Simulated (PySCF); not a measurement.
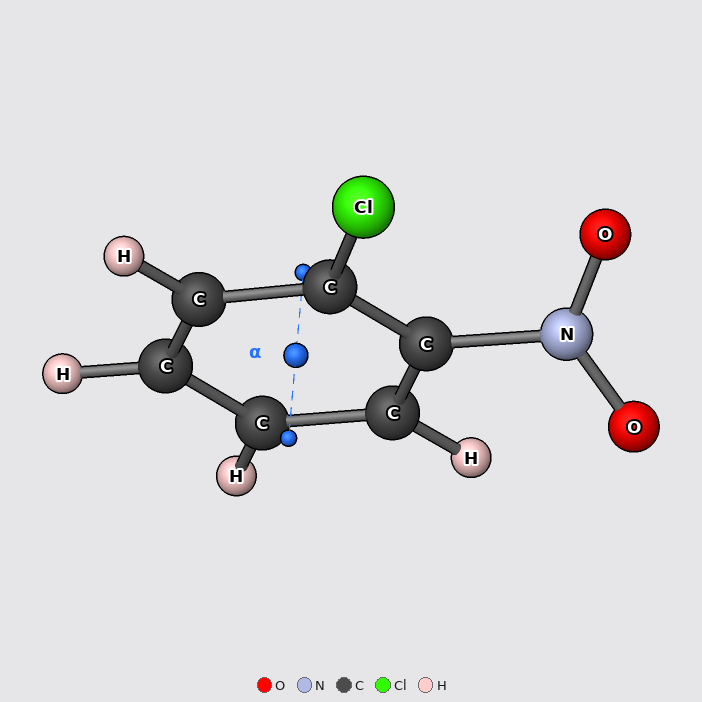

The small points mark where nucleus-independent chemical shifts (NICS) were computed: at the centre of each lettered ring and 1 Å above and below it. The computed structure is the end point of a PBE0-D3(BJ)/def2-SVP optimisation. No frequency run is at hand to confirm it as a minimum. Level of theory: GIAO B3LYP/pcSseg-1 NMR shielding, non-relativistic, gas phase (PySCF 2.14.0).

Give NICS(0), NICS(1) and the out-of-plane component NICS(1)zz for each ring (means of the two sides).

| ring | members | NICS(0) | NICS(1) | NICS(1)zz |
| --- | --- | --- | --- | --- |
| α | C6 | −9.6 | −10.8 | −25.6 |

Values in ppm.

Question. What do the values say about the ring currents?

Answer. Ring α: diatropic, as in an aromatic ring. NICS is one index among several.

Timing: the B3LYP/pcSseg-1 NMR shielding run behind this (14 atoms in its input) needed 27 s (wall time) on one thread of Arm Neoverse V1, with a peak memory of 1.2 GiB. The host was shared with other jobs, which can slow a run.
